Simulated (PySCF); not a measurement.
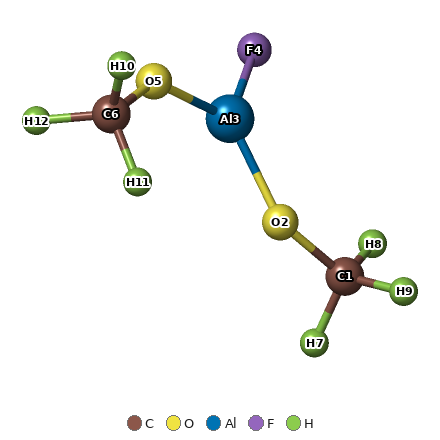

C₂H₆AlFO₂, SMILES C[O][Al]([F])[O]C, singlet. Vertical core-electron binding energies by ΔSCF (PBE0, pcX-2 on the ionised atom, pcseg-1 elsewhere, spin-free X2C; PySCF, at a PBE0-D3(BJ)/def2-SVP geometry (no frequency check)), gas phase, against the vacuum level. One atom of each kind was ionised; within a panel, areas follow the number of like atoms and 2j + 1 (2p levels are split by first-order spin-orbit coupling, an approximation), each panel is scaled alone, Gaussians of 0.6 eV full width. Only the regions named are shown. Lines closer than the width merge in the curve.

### Predict the Al 2p and C 1s photoelectron lines.

```
   level   atoms  binding energy (eV)
Al 2p1/2     Al3                 81.7
Al 2p3/2     Al3                 81.2
    C 1s  C1, C6                292.0
```

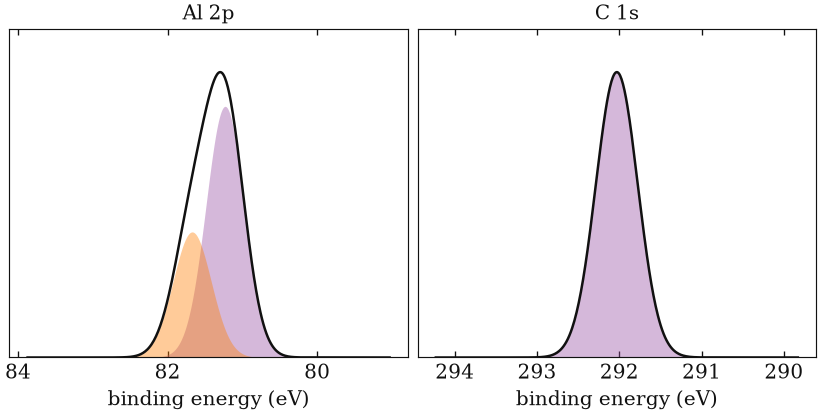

Caveats: one conformer of a flexible molecule.

Cost: the PySCF run behind this (12 atoms in its input) took 38 s of wall time on one thread of Arm Neoverse V1, with a peak memory of 0.65 GiB. The host was shared with other jobs.
